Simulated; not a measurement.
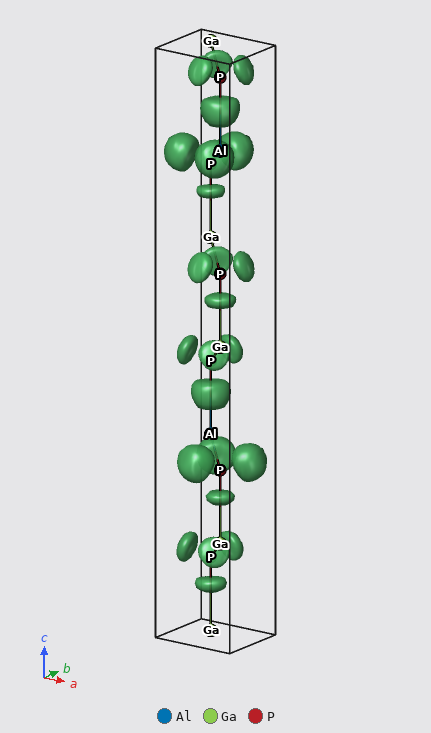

Figure 1: AlGa2P3. Isosurface of the ELF at 0.85 (green), seen slightly off an axis. Core shells and regions of very low density are left out. Sticks mark near contacts.

Space group P6₃mc; a structure generated by program, which may or may not match a known phase; computed pressure about −2 GPa in this cell.

Computed with DFT r2SCAN, scalar-relativistic, plane waves, PAW.

The calculation's input:

```
crystal:
  lattice:
    - [3.8831226976, 2.89e-08, 0.0]
    - [-1.9415613738, 3.3628828877, 0.0]
    - [0.0, 0.0, 19.1776966]
  atoms:
    - { symbol: Al, position: [0.6666666667, 0.3333333333, 0.832996] }
    - { symbol: Al, position: [0.3333333333, 0.6666666667, 0.332996] }
    - { symbol: Ga, position: [0.6666666667, 0.3333333333, 0.166781] }
    - { symbol: Ga, position: [0.6666666667, 0.3333333333, 0.500074] }
    - { symbol: Ga, position: [0.3333333333, 0.6666666667, 7.4e-05] }
    - { symbol: Ga, position: [0.3333333333, 0.6666666667, 0.666781] }
    - { symbol: P, position: [0.6666666667, 0.3333333333, 0.291607] }
    - { symbol: P, position: [0.6666666667, 0.3333333333, 0.624788] }
    - { symbol: P, position: [0.6666666667, 0.3333333333, 0.957754] }
    - { symbol: P, position: [0.3333333333, 0.6666666667, 0.124788] }
    - { symbol: P, position: [0.3333333333, 0.6666666667, 0.457754] }
    - { symbol: P, position: [0.3333333333, 0.6666666667, 0.791607] }
basis:
  ecutwfc: 500
kpoints:
  mp_grid: { grid: [12, 12, 2] }
  band_path:
    path:
      - [[0.0, 0.0, 0.0], [0.5, 0.0, 0.0], [0.33333333, 0.33333333, 0.0], [0.0, 0.0, 0.0], [0.0, 0.0, 0.5], [0.5, 0.0, 0.5], [0.33333333, 0.33333333, 0.5], [0.0, 0.0, 0.5]]
      - [[0.5, 0.0, 0.5], [0.5, 0.0, 0.0]]
      - [[0.33333333, 0.33333333, 0.5], [0.33333333, 0.33333333, 0.0]]
    npoints: 10
hamiltonian:
  xc: r2scan
scf:
  occupations: { method: gaussian, width: 0.02 }
  n_extra_bands: 30
output:
  forces: true
  stress: true
  eigenvalues: true
  populations: true
  dos: { projected: true, de: 0.02, nscf_kmesh: { grid: [18, 18, 3] } }
  bader: false
  write_density: true
  write_potential: true
  elf: true
  volumetric_format: npy
```

Command:

```sh
dft run input.yaml --threads 4 --pin off --max-ram 8192MiB --backend cpu --events-out ev --progress --plain --runs-dir out
```

Below, planes, directions and counts refer to the conventional cell (a = 3.88 Å, b = 3.88 Å, c = 19.18 Å, α = 90.00°, β = 90.00°, γ = 120.00°).

> Identify the bonds, lone pairs and shells in this picture.

At this value the surface marks out eight regions between bonded Al–P atoms (shared pairs) and 16 lobes of the valence shell of P pointing towards Ga (polar bonds), counted in one cell of 12 atoms. Regions shared between cells count once.

Values along some short contacts:
Al–P (2.38 Å): the ELF peaks at about 0.95 between the atoms; localised, covalent bonding. Ga–P (2.38 Å): the ELF peaks at about 0.90 in the valence shell of P, 0.9 Å from its nucleus, and is about 0.80 at the midpoint.

Cost: the r2SCAN single point behind this (12 atoms in its input) took 47 s of wall time on 4 threads of AMD EPYC 9R45 (Zen 5), with a peak memory of 2.2 GiB. The host was shared, and the program was a development build.
